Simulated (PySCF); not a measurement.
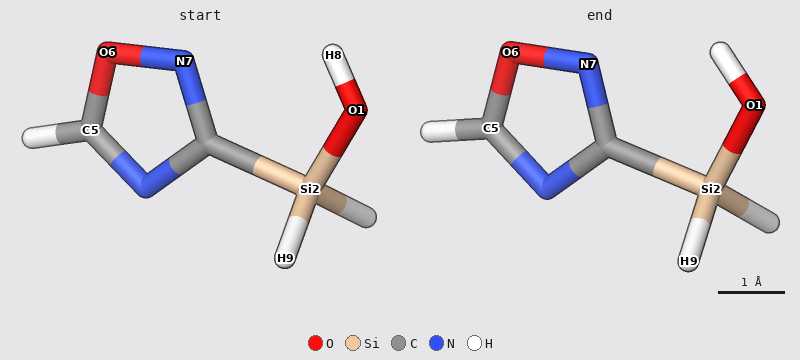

The structure of C$_{2}$H$_{4}$N$_{2}$O$_{2}$Si before (left) and after (right) a relaxation, at one scale.

Style: stick. Shown at a tilt.

The start comes from GFN2-xTB. Its atoms were then displaced at random by about 0.01 Å.

The calculation used PySCF 2.14.0, density-fitted response routines, PBE0-D3(BJ)/def2-SVP geometry optimisation, gas phase. 

Question: Summarise the run.

Answer: After 8 geometry steps the energy has fallen by 4.71 kcal/mol. The atom that moves furthest after the best rigid fit is an H atom (0.22 Å). Largest moves by element: H 0.22 Å, N 0.09 Å, O 0.08 Å, C 0.05 Å, Si 0.02 Å. Among the contacts that change: H–Si 1.447 → 1.488 Å, H–O 0.928 → 0.966 Å, O–Si 1.625 → 1.658 Å, C–N 1.261 → 1.291 Å. Bond angles that change, for instance: Si–O–H 122.0° → 113.5°, Si–C–N 123.7° → 118.1°, H–Si–H 114.8° → 109.8°.

Run time: the PBE0-D3(BJ)/def2-SVP geometry optimisation behind this (11 atoms in its input) took 60 s (wall time) on one thread of Arm Neoverse V1, with a peak memory of 0.49 GiB. The host was shared with other jobs.
